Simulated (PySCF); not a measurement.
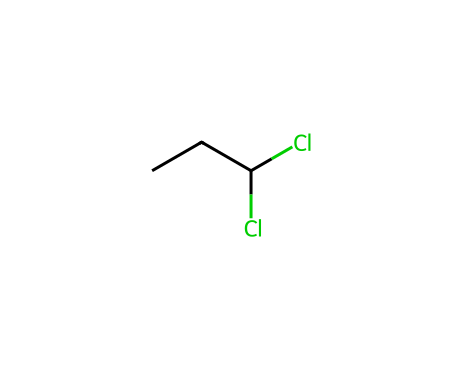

The drawing above gives the connectivity. The computed structure is the end point of a PBE0-D3(BJ)/def2-SVP optimisation. No frequency run is at hand to confirm it as a minimum.

What does the molecule look like in three dimensions?

It has 11 atoms: 3 carbon, 6 hydrogen and 2 chlorine (C₃H₆Cl₂). SMILES: `CCC(Cl)Cl`. It has no ring. Among its groups: C–Cl bond. The point group is C1. Coordination: 3 C tetrahedral.

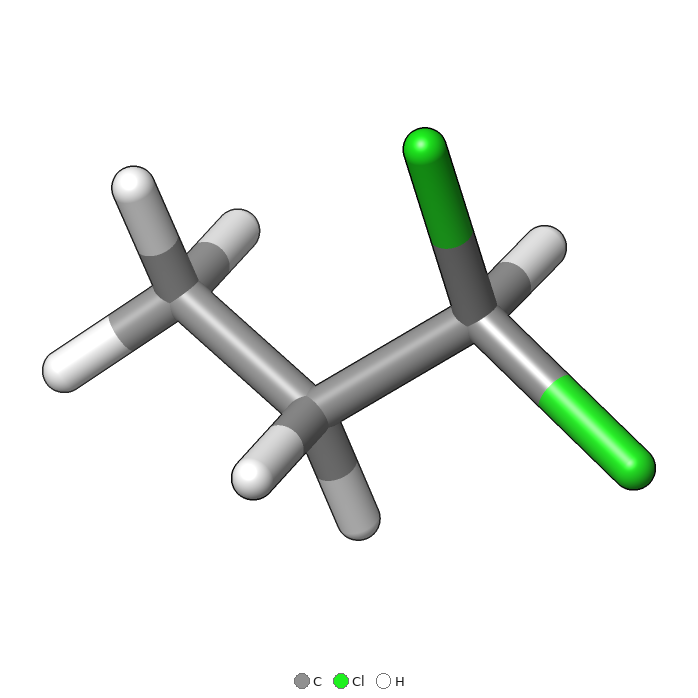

Timing: the PBE0-D3(BJ)/def2-SVP geometry optimisation behind this (11 atoms in its input) took 42 s of wall time on one thread (processor not recorded).
